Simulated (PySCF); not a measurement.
## AsH₄ (charge −1): frequency calculation

System: AsH₄, charge −1.
Method: RKS-based PBE0, As def2-TZVPD, H def2-TZVPD; non-relativistic Hamiltonian; density fitting (PySCF 2.14.0).

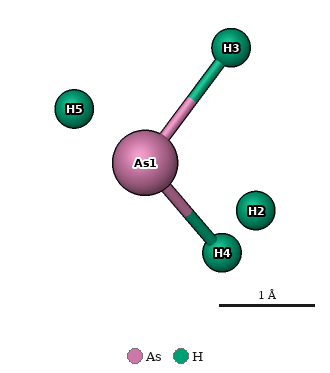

The input geometry (ball-and-stick view, seen at a tilt; atoms are numbered from 1 in the order of the input).

### Input
```python
from pyscf import gto, scf, dft
mol = gto.M(atom='''
As     0.002144    -0.003239     0.031706
H      1.271501     1.324027    -0.165667
H     -0.872744     0.891071    -0.831186
H      0.741999    -0.693533    -1.102274
H     -1.300143    -1.280752    -0.257893''',
    basis={'As': 'def2-TZVPD', 'H': 'def2-TZVPD'},
    charge=-1, spin=0)
mf = dft.RKS(mol, xc='PBE0')
mf.grids.atom_grid = (75, 302)
aux = {'As': 'def2-universal-JKFIT', 'H': 'def2-universal-JKFIT'}
mf = mf.density_fit(auxbasis=aux)
mf.conv_tol = 1e-09
mf.diis_space = 10
mf.max_cycle = 60
mf.verbose = 4
mf.kernel()
```

The script is an equivalent of the set-up of the self-consistent field. The run itself was carried out by a driver, which started from the orbitals of the step before it where there was one and computed the further properties.

Command:
```bash
OMP_NUM_THREADS=2 python axn.py task.json out
```

### What the program printed
```
init E= -2237.92834616556
  HOMO = 0.0224733443692653  LUMO = 0.164680655877548  gap/eV = 3.86966
cycle= 1 E= -2237.92834616557  delta_E= -8.64e-12  |g|= 2.91e-06  |ddm|= 1.11e-05
  HOMO = 0.0224732090898563  LUMO = 0.164680582868934  gap/eV = 3.86966
Extra cycle  E= -2237.92834616557  delta_E= -5e-12  |g|= 3.1e-06  |ddm|= 1.21e-05
converged SCF energy = -2237.92834616557
```

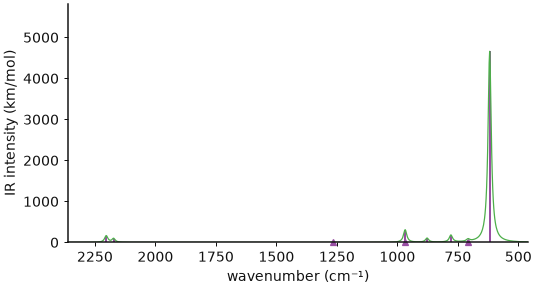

Harmonic infrared spectrum, unscaled: sticks (degenerate modes added up, dark ones marked on the axis) with a Lorentzian envelope of 16 cm⁻¹ full width, scaled to the tallest stick. 9 modes from 619 to 2203 cm⁻¹, none imaginary. The strongest line is at 619 cm⁻¹ (4661 km/mol). All modes, in cm⁻¹ (km/mol): 619 (4661), 708 (55), 779 (172), 877 (100), 968 (308), 970 (0.0), 1264 (3.0), 2173 (93), 2203 (162).

### Results in brief

```json
{"quantity": "outcome", "value": "converged"}
{"quantity": "total energy", "value": "−2237.928346 hartree"}
{"quantity": "HOMO", "value": "0.61 eV"}
{"quantity": "LUMO", "value": "4.48 eV"}
{"quantity": "zero-point energy", "value": "0.024057 hartree"}
{"quantity": "wavenumbers, lowest and highest", "value": "619 and 2203 cm⁻¹"}
{"quantity": "hardware", "value": "2 threads of Arm Neoverse V2, 24 GiB of memory available, shared host"}
{"quantity": "wall time", "value": "29 s (CPU time 51 s)"}
{"quantity": "peak memory", "value": "1.2 GiB"}
```

### Notes

The highest filled orbital lies above zero: either the extra electron isn't bound at this level, or the self-interaction error of the functional lifts the level.
